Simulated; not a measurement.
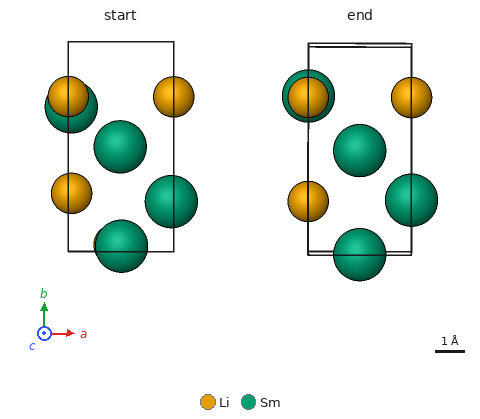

The structure of crystalline LiSm (a generated structure, set up in P1) (coarse preliminary run) before (left) and after (right) a relaxation, at one scale.

Style: spheres-only. Shown: the cell of the calculation, along the c axis.

Theory: DFT PBE, scalar-relativistic, plane waves, PAW; 4f electrons in the core of a trivalent norm-conserving potential. Set-up: plane-wave cutoff 690 eV; k-point mesh 6 × 4 × 4; occupations gaussian; smearing width 0.2 eV; no spin polarisation; cell and atoms relaxed; force threshold 0.025 eV/Å; at most 60 steps.

### What changed between the two?

The atom that moves furthest relative to the cell is a Sm atom (0.46 Å along [−1 2 0]). Largest moves by element: Sm 0.46 Å, Li 0.34 Å. The drawn cell changes as follows: a 3.733 → 3.657 Å (−2.0 %), b 7.435 → 7.369 Å (−0.9 %), c 7.927 → 7.964 Å (+0.5 %), α 88.1° → 90.0°, β 89.8° → 90.0°, γ 90.2° → 90.1°; the volume changes by −2.4 %. Some distances before and after: Li–Sm 3.985 → 3.364 Å, Li–Li 3.398 → 2.926 Å, Sm–Sm 4.092 → 3.687 Å, Sm–Sm 3.355 → 3.681 Å. Among the angles between lasting bonds that change: Li–Li–Sm 122.0° → 107.5°, Li–Li–Li 86.3° → 78.3°, Sm–Li–Sm 74.3° → 66.6°. Within 0.06 Å the space group is P1 at the start and P4/nmm at the end; at a tighter tolerance it can be lower. The energy falls by 88.5 meV per atom in 3 accepted moves (4 points after the start). Largest force component: 1.3 eV/Å at the start, 0.011 eV/Å at the end. Pressure: 0.16 GPa at the start and −0.03 GPa at the end. At 1 point the geometry stayed and the basis and grid were re-selected for the new cell (energy shift of less than 0.05 meV per atom at most each time).

The PBE cell relaxation behind this (8 atoms in its input) took 6.7 min of wall time on one thread of Arm Neoverse V1, with a peak memory of 0.89 GiB. Command: `dft run input.yaml --threads 1 --pin off --max-ram 2560MiB --backend cpu --events-out ev --progress --plain --runs-dir out`. The host was shared, and the program was a development build.
